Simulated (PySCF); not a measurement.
**C₃H₄ClO₂Si (SMILES ClC1=CO[SiH]OC1) (doublet): density, localisation and related maps**

Input file:

```
{"job": {"kind": "epr", "basis": "pcH-1"}, "charge": 0, "multiplicity": 2}
Cl     0.487692    -2.566456     0.854135
C      0.309981    -0.942969     0.292403
C      1.388248    -0.187168     0.090210
O      1.334075     1.082398    -0.345266
Si    -0.060274     1.743211    -0.938648
O     -1.192677     0.577610    -0.848671
C     -1.101654    -0.502045     0.052708
H      2.392787    -0.548390     0.262744
H     -0.299399     2.886048    -0.072946
H     -1.679319    -1.329042    -0.374014
H     -1.574035    -0.210527     1.001380
```

Run with:

```sh
OMP_NUM_THREADS=1 python probes_run.py task.json out
```

Geometry: GFN2-xTB.

These are results of UKS B3LYP, pcH-1 on C Cl H O Si, non-relativistic, mean-field spin-orbit, GIAO (PySCF), not measurements.

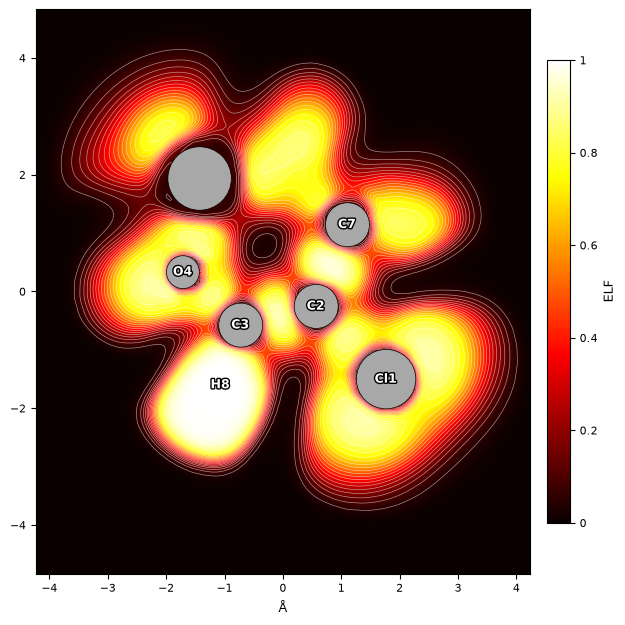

Figure 1. ELF on the plane of atoms C2, C3 and O4. Grey discs cover the atomic cores.

Q: What do the fields say about this system?

A: The section cuts through Cl, C, O and H sites. C–C (1.33 Å): the ELF peaks at about 0.95 between the atoms (a multiple bond). C–O (1.34 Å): the ELF peaks at about 0.90 between the atoms, as expected for a shared but strongly polarised pair. C–Cl (1.73 Å): the ELF peaks at about 0.90 between the atoms (localised, covalent bonding). C–H (1.08 Å): the ELF climbs to about 1 towards the hydrogen, as it does in any bond to H; a covalent bond by its length. C–C (1.50 Å): the ELF peaks at about 0.95 between the atoms: a covalent bond. The ELF also peaks beside Cl1, O4 and O6, away from the bonds: non-bonding electrons, paired or unpaired.

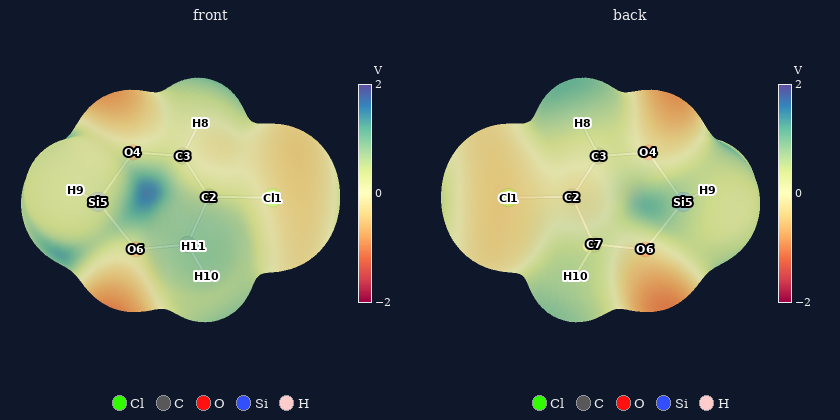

Figure 2. The electrostatic potential painted on the density surface at 0.002 e/bohr³, seen from the front and from behind; the colour scale runs from red (negative) to blue (positive).

Q: Describe the electrostatic potential map.

A: The most negative region (about −1.0 V) lies over O6, the most positive (about +1.5 V) over Si5. Cl1 shows a σ-hole: about +0.5 V at the tip opposite its bond, against about −0.3 V on its flanks. O6 is a likely acceptor of a hydrogen bond.

Run time: the PySCF run behind this (11 atoms in its input) took 88 s on one thread of Arm Neoverse N1, with a peak memory of 0.92 GiB. The host was shared with other jobs, which can slow a run.
